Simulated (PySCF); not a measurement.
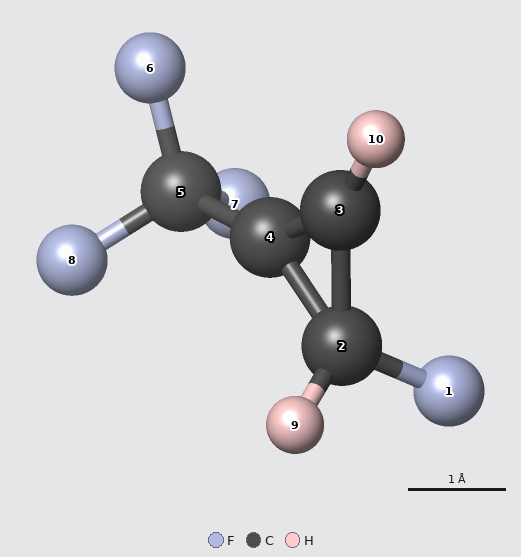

Fig. 1: The structure (ball-and-stick view, seen at a tilt; atoms are numbered from 1 in the order of the input).

# Core-level calculation, with input and output: C4H2F4

- system: C4H2F4
- method: delta-SCF UKS SCAN, pcX-2 on the ionised atom, pcseg-1 elsewhere, spin-free X2C (PySCF 2.14.0)

Figures and captions count atoms from 1; the log counts them from 0 in places.

The input
```
{"job": {"kind": "xps"}, "charge": 0, "multiplicity": 1}
F     -2.000829    -0.816999     0.957768
C     -1.345445    -0.409606    -0.167750
C     -0.920659     0.996763    -0.275692
C      0.017073     0.116919    -0.049138
C      1.454809    -0.164172     0.185907
F      2.187001     0.940133     0.059006
F      1.649106    -0.654280     1.408307
F      1.906246    -1.059643    -0.692560
H     -1.685391    -1.004971    -1.026208
H     -1.210627     2.035170    -0.420009
```

The first line tells a small driver script what to run in PySCF; the rest is the geometry in Å.

Machine: 1 CPU thread, shared host.

Run as:
```bash
OMP_NUM_THREADS=1 python <driver script> task.json out
```

What the program printed
```
ground state, core basis on atom 0 (F), 153 functions
  cycle   1  E = -552.95517355  |g| = 9.50e-01
  cycle   2  E = -552.64544422  |g| = 1.71e+00
  cycle   3  E = -553.09447950  |g| = 1.78e-01
  cycle   4  E = -553.10036302  |g| = 8.80e-02
  cycle   5  E = -553.10201188  |g| = 3.14e-02
  cycle   6  E = -553.10224836  |g| = 8.76e-03
  cycle   7  E = -553.10226090  |g| = 3.70e-03
  cycle   8  E = -553.10226051  |g| = 8.77e-04
  cycle   9  E = -553.10226269  |g| = 2.47e-04
  E(ground) = -553.09968028 Eh
hole in F 1s of atom 0
  cycle   1  E = -526.74948613  |g| = 2.58e+00
[... 93 cycles left out ...]
  cycle   2  E = -525.51010934  |g| = 2.61e+00
  cycle   3  E = -527.06110949  |g| = 1.07e+00
  cycle   4  E = -527.48077252  |g| = 5.01e-01
  cycle   5  E = -527.55028010  |g| = 2.35e-01
  cycle   6  E = -527.57532998  |g| = 8.37e-02
  cycle   7  E = -527.57835012  |g| = 2.91e-02
  cycle   8  E = -527.57869345  |g| = 7.27e-03
  cycle   9  E = -527.57871497  |g| = 3.33e-03
  cycle  10  E = -527.57871921  |g| = 9.35e-04
  cycle  11  E = -527.57872045  |g| = 4.56e-04
  E(ion) = -527.58313686 Eh   <S^2> = 0.7573   hole on atom = 1.000   binding energy = 694.302 eV
```

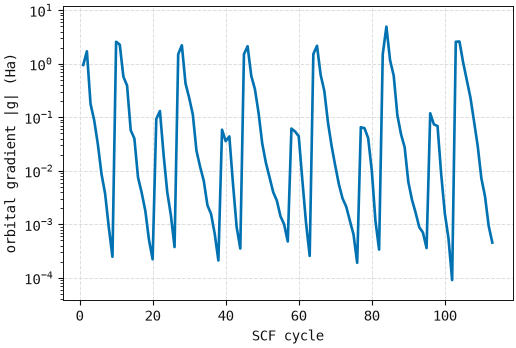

Fig. 2: Convergence of the self-consistent field: orbital gradient |g| against the SCF cycle. All cycles printed in the log are drawn one after another.

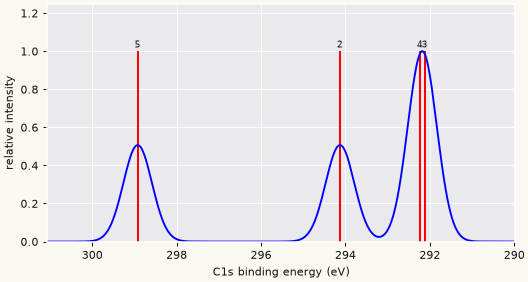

Fig. 3: C1s binding energies by ΔSCF of the atoms computed, labelled by atom number, with a Gaussian envelope of 0.8 eV full width. They run from 292.12 eV (atom 3) to 298.92 eV (atom 5).

Summary

| quantity | value |
| --- | --- |
| outcome | converged |
| wall time | 30 s |
| peak memory | 0.52 GiB |

Hardware used: one thread of Arm Neoverse V2. The machine was shared with other jobs.
